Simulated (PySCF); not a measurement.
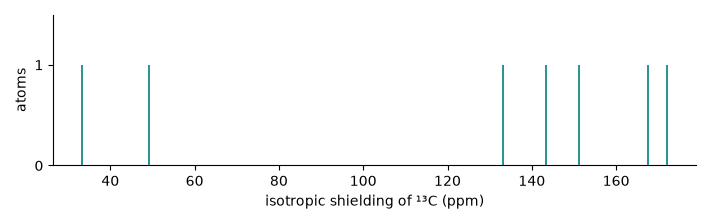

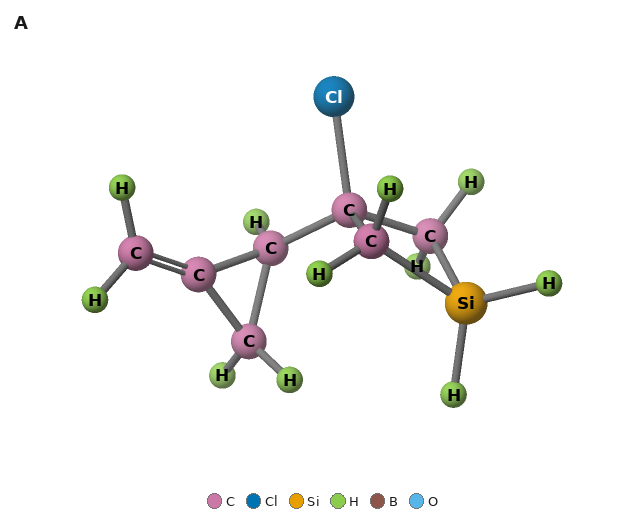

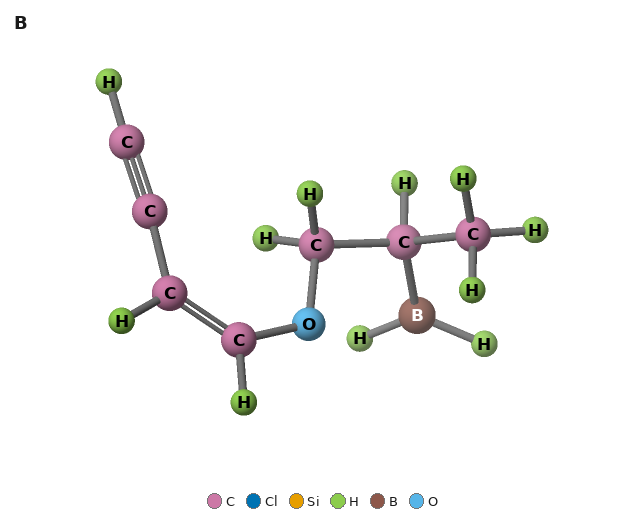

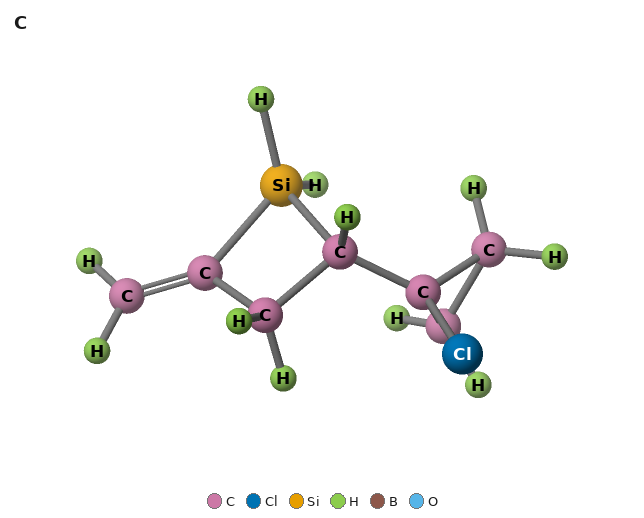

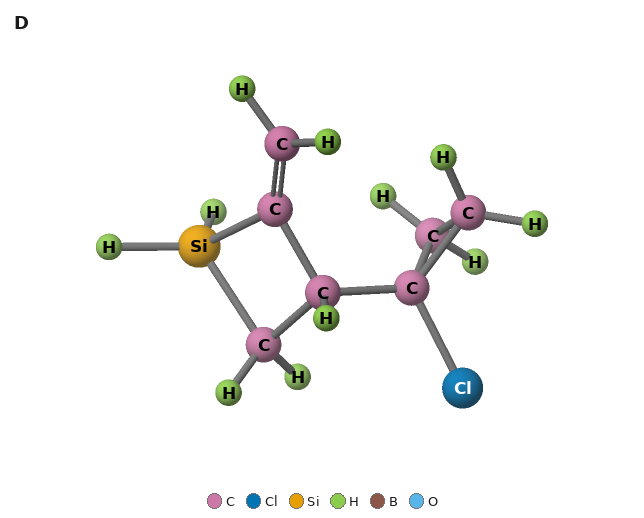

The sticks are computed shieldings of one of the molecules, for one fixed geometry (GFN2-xTB) with near-equal lines merged to their mean. Low shielding means a high chemical shift. Method: GIAO PBE0/pcSseg-1 NMR shielding, non-relativistic, gas phase (PySCF 2.14.0).

Question: Which molecule gives this pattern?

Answer: C, `C=C1C[C@@H](C2(Cl)CC2)[SiH2]1`. Its 7 C atoms give lines at 33.4, 49.3, 133.1, 143.3, 151.2, 167.5, 172.0 ppm.

The geometry is semi-empirical. Around B, Si such bond lengths and angles can be off by a tenth of an ångström or more and by several degrees, and values that hang on the shape move with them.

Timing: 4 timed runs behind this (PBE0/pcSseg-1 NMR shielding; inputs of 20 atoms) took 88 s to 1.8 min of wall time each, on one thread of Arm Neoverse N1. The hosts were shared, so the times are rough.
